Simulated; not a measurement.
# Plane spacings at the Ni(111) surface

A slab of four planes of Ni, cut to show its Ni(111) face. The atoms were relaxed with PBE. Deeper planes are drawn paler.

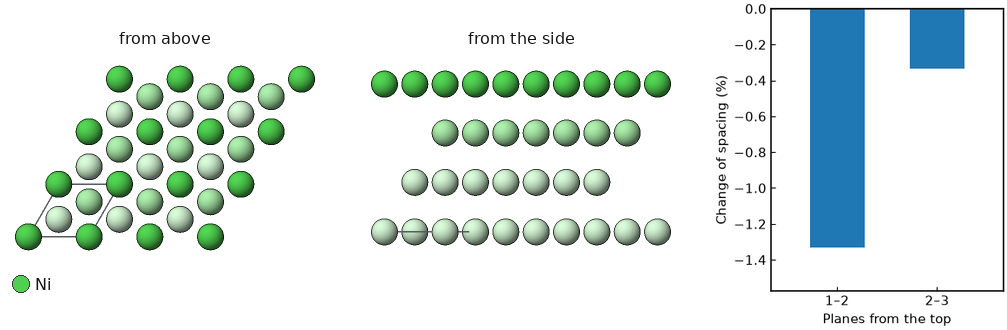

Before relaxing, all planes stood 2.032 Å apart, as in the crystal. The two lowest planes were held in place. The outermost spacing shrinks to 2.005 Å, by 1.3 %, and the one below it shrinks by 0.3 %. A surface atom has nine nearest neighbours, an atom inside the crystal twelve. On many metal surfaces this lack draws the outermost plane inward. The slab is thin and keeps the crystal's measured lattice constant in the plane, not the one that PBE would give, so the percentages describe this slab better than a thick crystal.

Measured cost: 20 s on 4 threads of Intel Xeon Platinum 8375C at 2.90GHz (Ice Lake), shared host (relaxation of atoms, PBE, spin-polarised, Ni, 4 atoms, k-mesh 12×12×1, cutoff 420 eV).
